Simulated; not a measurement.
## Molecular dynamics, with input and output: SiH₅ (part 1 of 5)

- system: SiH₅, multiplicity 2
- method: UKS PBE-D4/def2-SVP

It belongs to a series of runs on one base structure; here: dynamics from the highest image of the converged band. Figures and captions count atoms from 1; the log counts them from 0 in places.

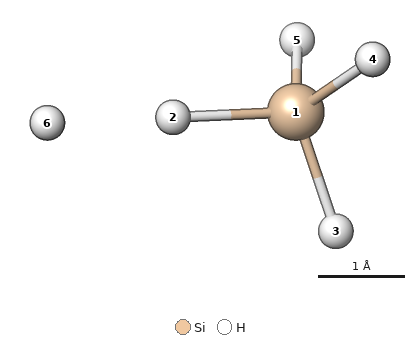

Fig. 1: The starting structure (ball-and-stick view, seen at a tilt; atoms are numbered from 1 in the order of the input). Bond lengths as drawn: H–Si 1.50 to 1.53 Å.

**The input**
```yaml
crystal:
  periodic: [false, false, false]
  atoms:
    - { symbol: Si, position_ang: [0.000282, 0.0, -0.039734] }
    - { symbol: H, position_ang: [9.6e-05, 0.0, 1.493831] }
    - { symbol: H, position_ang: [1.420264, 0.0, -0.532471] }
    - { symbol: H, position_ang: [-0.709619, 1.229686, -0.532743] }
    - { symbol: H, position_ang: [-0.709619, -1.229686, -0.532743] }
    - { symbol: H, position_ang: [-4.0e-06, 0.0, 3.065262] }
magnetization:
  spin_polarized: true
  initial_magnetization: 1
basis:
  gaussian: { orbitals: def2-SVP }
hamiltonian:
  xc: pbe
  dispersion: d4
md:
  timestep: 0.5
  n_steps: 200
  ensemble: nve
  temperature: 300.0
  initial_velocities: maxwell_boltzmann
  seed: 5137
```

Hardware: 1 thread of Arm Neoverse V2, 24 GiB of memory available, shared host.

Launch command:
```bash
dft run input.yaml --threads 1 --pin off --max-ram 2048MiB --backend cpu --events-out ev --progress --plain --runs-dir out
```

**The program's output**
```
Engine: dft, aarch64-unknown-linux-gnu
Functional definition: PBE
  parameter kappa = 0.804
  parameter beta = 0.06672455060314922
  exchange = pbe_x(kappa = kappa, mu = beta*pi^2/3)
  correlation = pbe_c(beta = beta)
486 factors; their error is unknown
mean field evaluation 1: about -7948.2546 eV, gradient 7.7e0 eV
mean field evaluation 2: about -7948.7367 eV, gradient 3.3e0 eV
mean field evaluation 4: about -7948.8556 eV, gradient 1.6e-1 eV
mean field evaluation 8: about -7948.8205 eV, gradient 1.2e-2 eV
mean field -7948.82049456 eV, -292.1137652709 hartree, gradient 2.3e-5 eV, S^2 0.751862; 0 other end points of the search recorded, 0 dependent functions left out
the calculation of the forces begins
reference -7948.82052930 eV, -292.1137665477 hartree; 10, 9 occupied and 33, 34 virtual orbitals, 486 factors
md step     0: t =     0.00 fs  T =   300.0 K  F+E_penalty+E_count = -7948.87905038 eV  E_kin = 0.155112 eV  conserved = -7948.72393838 eV  (25 SCF iters)
these checks for a lower state are left out or cut short: starts, cluster_reference, orbital_swaps, neighbouring_geometries, increment
486 factors; their error is unknown
mean field evaluation 16: about -7948.8517 eV, gradient 3.9e-1 eV
mean field -7948.81729450 eV, -292.1136476708 hartree, gradient 2.3e-5 eV, S^2 0.752017; 0 other end points of the search recorded, 0 dependent functions left out
the calculation of the forces begins
reference -7948.81732921 eV, -292.1136489464 hartree; 10, 9 occupied and 33, 34 virtual orbitals, 486 factors
md step     1: t =     0.50 fs  T =   293.9 K  F+E_penalty+E_count = -7948.87585959 eV  E_kin = 0.151978 eV  conserved = -7948.72388128 eV  (25 SCF iters)
[... from here on the SCF iterations and repeated set-up lines of each step are left out, up to the last step ...]
md step     2: t =     1.00 fs  T =   276.9 K  F+E_penalty+E_count = -7948.86693498 eV  E_kin = 0.143152 eV  conserved = -7948.72378300 eV  (24 SCF iters)
md step     3: t =     1.50 fs  T =   251.6 K  F+E_penalty+E_count = -7948.85372532 eV  E_kin = 0.130063 eV  conserved = -7948.72366184 eV  (24 SCF iters)
md step     4: t =     2.00 fs  T =   221.5 K  F+E_penalty+E_count = -7948.83806719 eV  E_kin = 0.114532 eV  conserved = -7948.72353538 eV  (24 SCF iters)
md step     5: t =     2.50 fs  T =   190.5 K  F+E_penalty+E_count = -7948.82190511 eV  E_kin = 0.098486 eV  conserved = -7948.72341949 eV  (26 SCF iters)
md step     6: t =     3.00 fs  T =   161.9 K  F+E_penalty+E_count = -7948.80704192 eV  E_kin = 0.083716 eV  conserved = -7948.72332606 eV  (21 SCF iters)
md step     7: t =     3.50 fs  T =   138.6 K  F+E_penalty+E_count = -7948.79494376 eV  E_kin = 0.071681 eV  conserved = -7948.72326291 eV  (21 SCF iters)
md step     8: t =     4.00 fs  T =   122.6 K  F+E_penalty+E_count = -7948.78660826 eV  E_kin = 0.063374 eV  conserved = -7948.72323379 eV  (22 SCF iters)
md step     9: t =     4.50 fs  T =   114.6 K  F+E_penalty+E_count = -7948.78250008 eV  E_kin = 0.059262 eV  conserved = -7948.72323841 eV  (21 SCF iters)
md step    10: t =     5.00 fs  T =   114.6 K  F+E_penalty+E_count = -7948.78255126 eV  E_kin = 0.059278 eV  conserved = -7948.72327308 eV  (20 SCF iters)
md step    11: t =     5.50 fs  T =   121.6 K  F+E_penalty+E_count = -7948.78621715 eV  E_kin = 0.062886 eV  conserved = -7948.72333157 eV  (21 SCF iters)
md step    12: t =     6.00 fs  T =   133.8 K  F+E_penalty+E_count = -7948.79257489 eV  E_kin = 0.069169 eV  conserved = -7948.72340594 eV  (21 SCF iters)
md step    13: t =     6.50 fs  T =   148.9 K  F+E_penalty+E_count = -7948.80045113 eV  E_kin = 0.076964 eV  conserved = -7948.72348749 eV  (28 SCF iters)
md step    14: t =     7.00 fs  T =   164.4 K  F+E_penalty+E_count = -7948.80856644 eV  E_kin = 0.084999 eV  conserved = -7948.72356702 eV  (27 SCF iters)
md step    15: t =     7.50 fs  T =   178.0 K  F+E_penalty+E_count = -7948.81568794 eV  E_kin = 0.092053 eV  conserved = -7948.72363507 eV  (26 SCF iters)
md step    16: t =     8.00 fs  T =   187.8 K  F+E_penalty+E_count = -7948.82078284 eV  E_kin = 0.097100 eV  conserved = -7948.72368242 eV  (27 SCF iters)
md step    17: t =     8.50 fs  T =   192.4 K  F+E_penalty+E_count = -7948.82316160 eV  E_kin = 0.099461 eV  conserved = -7948.72370083 eV  (27 SCF iters)
md step    18: t =     9.00 fs  T =   191.3 K  F+E_penalty+E_count = -7948.82259560 eV  E_kin = 0.098908 eV  conserved = -7948.72368745 eV  (26 SCF iters)
md step    19: t =     9.50 fs  T =   185.1 K  F+E_penalty+E_count = -7948.81937240 eV  E_kin = 0.095729 eV  conserved = -7948.72364304 eV  (27 SCF iters)
md step    20: t =    10.00 fs  T =   175.4 K  F+E_penalty+E_count = -7948.81427039 eV  E_kin = 0.090695 eV  conserved = -7948.72357556 eV  (25 SCF iters)
md step    21: t =    10.50 fs  T =   164.3 K  F+E_penalty+E_count = -7948.80842540 eV  E_kin = 0.084926 eV  conserved = -7948.72349975 eV  (26 SCF iters)
md step    22: t =    11.00 fs  T =   154.1 K  F+E_penalty+E_count = -7948.80309859 eV  E_kin = 0.079665 eV  conserved = -7948.72343367 eV  (25 SCF iters)
md step    23: t =    11.50 fs  T =   147.0 K  F+E_penalty+E_count = -7948.79939468 eV  E_kin = 0.076002 eV  conserved = -7948.72339306 eV  (26 SCF iters)
md step    24: t =    12.00 fs  T =   144.3 K  F+E_penalty+E_count = -7948.79801178 eV  E_kin = 0.074625 eV  conserved = -7948.72338639 eV  (26 SCF iters)
md step    25: t =    12.50 fs  T =   146.4 K  F+E_penalty+E_count = -7948.79910613 eV  E_kin = 0.075694 eV  conserved = -7948.72341252 eV  (26 SCF iters)
md step    26: t =    13.00 fs  T =   152.5 K  F+E_penalty+E_count = -7948.80231380 eV  E_kin = 0.078854 eV  conserved = -7948.72346005 eV  (26 SCF iters)
md step    27: t =    13.50 fs  T =   161.3 K  F+E_penalty+E_count = -7948.80691709 eV  E_kin = 0.083403 eV  conserved = -7948.72351378 eV  (25 SCF iters)
md step    28: t =    14.00 fs  T =   171.2 K  F+E_penalty+E_count = -7948.81207498 eV  E_kin = 0.088514 eV  conserved = -7948.72356050 eV  (26 SCF iters)
md step    29: t =    14.50 fs  T =   180.7 K  F+E_penalty+E_count = -7948.81702779 eV  E_kin = 0.093435 eV  conserved = -7948.72359304 eV  (25 SCF iters)
md step    30: t =    15.00 fs  T =   188.8 K  F+E_penalty+E_count = -7948.82121382 eV  E_kin = 0.097603 eV  conserved = -7948.72361108 eV  (25 SCF iters)
md step    31: t =    15.50 fs  T =   194.7 K  F+E_penalty+E_count = -7948.82429021 eV  E_kin = 0.100672 eV  conserved = -7948.72361812 eV  (24 SCF iters)
md step    32: t =    16.00 fs  T =   198.2 K  F+E_penalty+E_count = -7948.82609587 eV  E_kin = 0.102479 eV  conserved = -7948.72361737 eV  (26 SCF iters)
md step    33: t =    16.50 fs  T =   199.2 K  F+E_penalty+E_count = -7948.82660748 eV  E_kin = 0.102998 eV  conserved = -7948.72360956 eV  (25 SCF iters)
md step    34: t =    17.00 fs  T =   197.9 K  F+E_penalty+E_count = -7948.82591874 eV  E_kin = 0.102324 eV  conserved = -7948.72359451 eV  (25 SCF iters)
md step    35: t =    17.50 fs  T =   194.7 K  F+E_penalty+E_count = -7948.82423801 eV  E_kin = 0.100665 eV  conserved = -7948.72357265 eV  (25 SCF iters)
md step    36: t =    18.00 fs  T =   190.2 K  F+E_penalty+E_count = -7948.82188205 eV  E_kin = 0.098337 eV  conserved = -7948.72354548 eV  (26 SCF iters)
md step    37: t =    18.50 fs  T =   185.1 K  F+E_penalty+E_count = -7948.81924623 eV  E_kin = 0.095729 eV  conserved = -7948.72351744 eV  (25 SCF iters)
md step    38: t =    19.00 fs  T =   180.3 K  F+E_penalty+E_count = -7948.81673884 eV  E_kin = 0.093246 eV  conserved = -7948.72349312 eV  (26 SCF iters)
md step    39: t =    19.50 fs  T =   176.4 K  F+E_penalty+E_count = -7948.81469958 eV  E_kin = 0.091221 eV  conserved = -7948.72347832 eV  (26 SCF iters)
md step    40: t =    20.00 fs  T =   173.8 K  F+E_penalty+E_count = -7948.81331655 eV  E_kin = 0.089840 eV  conserved = -7948.72347651 eV  (23 SCF iters)
md step    41: t =    20.50 fs  T =   172.3 K  F+E_penalty+E_count = -7948.81257349 eV  E_kin = 0.089084 eV  conserved = -7948.72348920 eV  (25 SCF iters)
md step    42: t =    21.00 fs  T =   171.6 K  F+E_penalty+E_count = -7948.81223515 eV  E_kin = 0.088721 eV  conserved = -7948.72351426 eV  (25 SCF iters)
md step    43: t =    21.50 fs  T =   170.8 K  F+E_penalty+E_count = -7948.81187956 eV  E_kin = 0.088332 eV  conserved = -7948.72354765 eV  (25 SCF iters)
md step    44: t =    22.00 fs  T =   169.0 K  F+E_penalty+E_count = -7948.81096660 eV  E_kin = 0.087383 eV  conserved = -7948.72358325 eV  (26 SCF iters)
md step    45: t =    22.50 fs  T =   165.0 K  F+E_penalty+E_count = -7948.80893660 eV  E_kin = 0.085323 eV  conserved = -7948.72361402 eV  (27 SCF iters)
md step    46: t =    23.00 fs  T =   158.0 K  F+E_penalty+E_count = -7948.80532651 eV  E_kin = 0.081694 eV  conserved = -7948.72363209 eV  (26 SCF iters)
md step    47: t =    23.50 fs  T =   147.5 K  F+E_penalty+E_count = -7948.79989325 eV  E_kin = 0.076264 eV  conserved = -7948.72362944 eV  (26 SCF iters)
md step    48: t =    24.00 fs  T =   133.7 K  F+E_penalty+E_count = -7948.79272940 eV  E_kin = 0.069129 eV  conserved = -7948.72360090 eV  (26 SCF iters)
md step    49: t =    24.50 fs  T =   117.6 K  F+E_penalty+E_count = -7948.78434196 eV  E_kin = 0.060797 eV  conserved = -7948.72354513 eV  (26 SCF iters)
md step    50: t =    25.00 fs  T =   101.0 K  F+E_penalty+E_count = -7948.77566508 eV  E_kin = 0.052198 eV  conserved = -7948.72346713 eV  (26 SCF iters)
md step    51: t =    25.50 fs  T =    86.2 K  F+E_penalty+E_count = -7948.76797249 eV  E_kin = 0.044593 eV  conserved = -7948.72337955 eV  (22 SCF iters)
md step    52: t =    26.00 fs  T =    76.1 K  F+E_penalty+E_count = -7948.76267265 eV  E_kin = 0.039371 eV  conserved = -7948.72330199 eV  (22 SCF iters)
md step    53: t =    26.50 fs  T =    73.0 K  F+E_penalty+E_count = -7948.76100329 eV  E_kin = 0.037747 eV  conserved = -7948.72325656 eV  (22 SCF iters)
md step    54: t =    27.00 fs  T =    78.2 K  F+E_penalty+E_count = -7948.76368996 eV  E_kin = 0.040428 eV  conserved = -7948.72326174 eV  (22 SCF iters)
md step    55: t =    27.50 fs  T =    91.6 K  F+E_penalty+E_count = -7948.77066666 eV  E_kin = 0.047341 eV  conserved = -7948.72332527 eV  (21 SCF iters)
md step    56: t =    28.00 fs  T =   111.3 K  F+E_penalty+E_count = -7948.78096136 eV  E_kin = 0.057521 eV  conserved = -7948.72344015 eV  (25 SCF iters)
md step    57: t =    28.50 fs  T =   133.9 K  F+E_penalty+E_count = -7948.79280839 eV  E_kin = 0.069223 eV  conserved = -7948.72358514 eV  (26 SCF iters)
md step    58: t =    29.00 fs  T =   155.2 K  F+E_penalty+E_count = -7948.80397931 eV  E_kin = 0.080249 eV  conserved = -7948.72373001 eV  (26 SCF iters)
md step    59: t =    29.50 fs  T =   171.0 K  F+E_penalty+E_count = -7948.81225267 eV  E_kin = 0.088411 eV  conserved = -7948.72384215 eV  (23 SCF iters)
md step    60: t =    30.00 fs  T =   178.0 K  F+E_penalty+E_count = -7948.81590759 eV  E_kin = 0.092011 eV  conserved = -7948.72389692 eV  (25 SCF iters)
md step    61: t =    30.50 fs  T =   174.5 K  F+E_penalty+E_count = -7948.81411207 eV  E_kin = 0.090231 eV  conserved = -7948.72388149 eV  (26 SCF iters)
md step    62: t =    31.00 fs  T =   161.2 K  F+E_penalty+E_count = -7948.80712313 eV  E_kin = 0.083324 eV  conserved = -7948.72379907 eV  (26 SCF iters)
md step    63: t =    31.50 fs  T =   140.4 K  F+E_penalty+E_count = -7948.79624742 eV  E_kin = 0.072582 eV  conserved = -7948.72366526 eV  (26 SCF iters)
md step    64: t =    32.00 fs  T =   116.2 K  F+E_penalty+E_count = -7948.78358183 eV  E_kin = 0.060073 eV  conserved = -7948.72350854 eV  (26 SCF iters)
md step    65: t =    32.50 fs  T =    93.3 K  F+E_penalty+E_count = -7948.77157770 eV  E_kin = 0.048217 eV  conserved = -7948.72336109 eV  (26 SCF iters)
md step    66: t =    33.00 fs  T =    76.0 K  F+E_penalty+E_count = -7948.76253879 eV  E_kin = 0.039286 eV  conserved = -7948.72325260 eV  (20 SCF iters)
md step    67: t =    33.50 fs  T =    67.6 K  F+E_penalty+E_count = -7948.75816541 eV  E_kin = 0.034964 eV  conserved = -7948.72320188 eV  (20 SCF iters)
md step    68: t =    34.00 fs  T =    69.7 K  F+E_penalty+E_count = -7948.75925689 eV  E_kin = 0.036043 eV  conserved = -7948.72321387 eV  (20 SCF iters)
md step    69: t =    34.50 fs  T =    81.9 K  F+E_penalty+E_count = -7948.76562795 eV  E_kin = 0.042348 eV  conserved = -7948.72327987 eV  (21 SCF iters)
md step    70: t =    35.00 fs  T =   102.2 K  F+E_penalty+E_count = -7948.77623467 eV  E_kin = 0.052852 eV  conserved = -7948.72338220 eV  (21 SCF iters)
md step    71: t =    35.50 fs  T =   127.5 K  F+E_penalty+E_count = -7948.78944387 eV  E_kin = 0.065944 eV  conserved = -7948.72349990 eV  (21 SCF iters)
md step    72: t =    36.00 fs  T =   154.2 K  F+E_penalty+E_count = -7948.80335729 eV  E_kin = 0.079743 eV  conserved = -7948.72361433 eV  (26 SCF iters)
md step    73: t =    36.50 fs  T =   178.7 K  F+E_penalty+E_count = -7948.81610863 eV  E_kin = 0.092396 eV  conserved = -7948.72371231 eV  (26 SCF iters)
md step    74: t =    37.00 fs  T =   197.9 K  F+E_penalty+E_count = -7948.82608545 eV  E_kin = 0.102300 eV  conserved = -7948.72378508 eV  (26 SCF iters)
md step    75: t =    37.50 fs  T =   209.4 K  F+E_penalty+E_count = -7948.83207177 eV  E_kin = 0.108242 eV  conserved = -7948.72382927 eV  (25 SCF iters)
md step    76: t =    38.00 fs  T =   211.7 K  F+E_penalty+E_count = -7948.83332079 eV  E_kin = 0.109478 eV  conserved = -7948.72384252 eV  (26 SCF iters)
md step    77: t =    38.50 fs  T =   204.6 K  F+E_penalty+E_count = -7948.82959602 eV  E_kin = 0.105771 eV  conserved = -7948.72382506 eV  (25 SCF iters)
md step    78: t =    39.00 fs  T =   188.4 K  F+E_penalty+E_count = -7948.82118776 eV  E_kin = 0.097414 eV  conserved = -7948.72377376 eV  (26 SCF iters)
md step    79: t =    39.50 fs  T =   164.9 K  F+E_penalty+E_count = -7948.80893097 eV  E_kin = 0.085240 eV  conserved = -7948.72369077 eV  (24 SCF iters)
md step    80: t =    40.00 fs  T =   136.5 K  F+E_penalty+E_count = -7948.79418102 eV  E_kin = 0.070601 eV  conserved = -7948.72357982 eV  (26 SCF iters)
md step    81: t =    40.50 fs  T =   106.9 K  F+E_penalty+E_count = -7948.77873794 eV  E_kin = 0.055287 eV  conserved = -7948.72345080 eV  (26 SCF iters)
md step    82: t =    41.00 fs  T =    80.0 K  F+E_penalty+E_count = -7948.76467681 eV  E_kin = 0.041356 eV  conserved = -7948.72332067 eV  (20 SCF iters)
md step    83: t =    41.50 fs  T =    59.7 K  F+E_penalty+E_count = -7948.75407436 eV  E_kin = 0.030863 eV  conserved = -7948.72321154 eV  (21 SCF iters)
md step    84: t =    42.00 fs  T =    49.3 K  F+E_penalty+E_count = -7948.74865978 eV  E_kin = 0.025513 eV  conserved = -7948.72314632 eV  (21 SCF iters)
md step    85: t =    42.50 fs  T =    50.9 K  F+E_penalty+E_count = -7948.74945934 eV  E_kin = 0.026317 eV  conserved = -7948.72314236 eV  (22 SCF iters)
md step    86: t =    43.00 fs  T =    64.5 K  F+E_penalty+E_count = -7948.75653219 eV  E_kin = 0.033327 eV  conserved = -7948.72320560 eV  (22 SCF iters)
md step    87: t =    43.50 fs  T =    88.1 K  F+E_penalty+E_count = -7948.76888362 eV  E_kin = 0.045556 eV  conserved = -7948.72332801 eV  (22 SCF iters)
md step    88: t =    44.00 fs  T =   118.2 K  F+E_penalty+E_count = -7948.78459408 eV  E_kin = 0.061105 eV  conserved = -7948.72348938 eV  (25 SCF iters)
md step    89: t =    44.50 fs  T =   149.8 K  F+E_penalty+E_count = -7948.80113728 eV  E_kin = 0.077475 eV  conserved = -7948.72366234 eV  (25 SCF iters)
md step    90: t =    45.00 fs  T =   177.9 K  F+E_penalty+E_count = -7948.81581069 eV  E_kin = 0.091992 eV  conserved = -7948.72381866 eV  (25 SCF iters)
md step    91: t =    45.50 fs  T =   197.8 K  F+E_penalty+E_count = -7948.82618449 eV  E_kin = 0.102252 eV  conserved = -7948.72393292 eV  (25 SCF iters)
md step    92: t =    46.00 fs  T =   206.0 K  F+E_penalty+E_count = -7948.83049833 eV  E_kin = 0.106510 eV  conserved = -7948.72398794 eV  (25 SCF iters)
md step    93: t =    46.50 fs  T =   201.1 K  F+E_penalty+E_count = -7948.82794960 eV  E_kin = 0.103977 eV  conserved = -7948.72397258 eV  (26 SCF iters)
md step    94: t =    47.00 fs  T =   183.7 K  F+E_penalty+E_count = -7948.81886079 eV  E_kin = 0.094976 eV  conserved = -7948.72388525 eV  (25 SCF iters)
md step    95: t =    47.50 fs  T =   156.6 K  F+E_penalty+E_count = -7948.80469495 eV  E_kin = 0.080960 eV  conserved = -7948.72373504 eV  (26 SCF iters)
md step    96: t =    48.00 fs  T =   124.5 K  F+E_penalty+E_count = -7948.78789736 eV  E_kin = 0.064354 eV  conserved = -7948.72354330 eV  (26 SCF iters)
md step    97: t =    48.50 fs  T =    93.2 K  F+E_penalty+E_count = -7948.77154530 eV  E_kin = 0.048202 eV  conserved = -7948.72334346 eV  (26 SCF iters)
md step    98: t =    49.00 fs  T =    68.9 K  F+E_penalty+E_count = -7948.75882040 eV  E_kin = 0.035645 eV  conserved = -7948.72317516 eV  (22 SCF iters)
md step    99: t =    49.50 fs  T =    56.7 K  F+E_penalty+E_count = -7948.75238674 eV  E_kin = 0.029311 eV  conserved = -7948.72307545 eV  (20 SCF iters)
md step   100: t =    50.00 fs  T =    59.5 K  F+E_penalty+E_count = -7948.75381628 eV  E_kin = 0.030748 eV  conserved = -7948.72306788 eV  (23 SCF iters)
md step   101: t =    50.50 fs  T =    77.5 K  F+E_penalty+E_count = -7948.76322837 eV  E_kin = 0.040074 eV  conserved = -7948.72315428 eV  (21 SCF iters)
md step   102: t =    51.00 fs  T =   108.2 K  F+E_penalty+E_count = -7948.77926179 eV  E_kin = 0.055948 eV  conserved = -7948.72331418 eV  (20 SCF iters)
md step   103: t =    51.50 fs  T =   146.8 K  F+E_penalty+E_count = -7948.79938891 eV  E_kin = 0.075877 eV  conserved = -7948.72351179 eV  (25 SCF iters)
md step   104: t =    52.00 fs  T =   187.1 K  F+E_penalty+E_count = -7948.82046719 eV  E_kin = 0.096760 eV  conserved = -7948.72370744 eV  (25 SCF iters)
md step   105: t =    52.50 fs  T =   223.4 K  F+E_penalty+E_count = -7948.83935838 eV  E_kin = 0.115490 eV  conserved = -7948.72386792 eV  (24 SCF iters)
md step   106: t =    53.00 fs  T =   250.4 K  F+E_penalty+E_count = -7948.85345839 eV  E_kin = 0.129486 eV  conserved = -7948.72397194 eV  (24 SCF iters)
md step   107: t =    53.50 fs  T =   265.0 K  F+E_penalty+E_count = -7948.86104804 eV  E_kin = 0.137037 eV  conserved = -7948.72401058 eV  (24 SCF iters)
md step   108: t =    54.00 fs  T =   265.9 K  F+E_penalty+E_count = -7948.86145064 eV  E_kin = 0.137466 eV  conserved = -7948.72398446 eV  (24 SCF iters)
md step   109: t =    54.50 fs  T =   253.6 K  F+E_penalty+E_count = -7948.85503288 eV  E_kin = 0.131132 eV  conserved = -7948.72390054 eV  (25 SCF iters)
md step   110: t =    55.00 fs  T =   230.8 K  F+E_penalty+E_count = -7948.84309493 eV  E_kin = 0.119324 eV  conserved = -7948.72377086 eV  (24 SCF iters)
md step   111: t =    55.50 fs  T =   201.3 K  F+E_penalty+E_count = -7948.82767873 eV  E_kin = 0.104067 eV  conserved = -7948.72361180 eV  (25 SCF iters)
md step   112: t =    56.00 fs  T =   169.9 K  F+E_penalty+E_count = -7948.81130475 eV  E_kin = 0.087861 eV  conserved = -7948.72344354 eV  (26 SCF iters)
md step   113: t =    56.50 fs  T =   141.9 K  F+E_penalty+E_count = -7948.79664054 eV  E_kin = 0.073350 eV  conserved = -7948.72329012 eV  (20 SCF iters)
md step   114: t =    57.00 fs  T =   121.7 K  F+E_penalty+E_count = -7948.78611464 eV  E_kin = 0.062938 eV  conserved = -7948.72317626 eV  (21 SCF iters)
md step   115: t =    57.50 fs  T =   113.0 K  F+E_penalty+E_count = -7948.78152508 eV  E_kin = 0.058403 eV  conserved = -7948.72312247 eV  (20 SCF iters)
```

Run time: the PBE-D4/def2-SVP dynamics run behind this (6 atoms in its input) took 2.6 min on one thread of Arm Neoverse V2. The machine was shared with other jobs. The program was a development build.
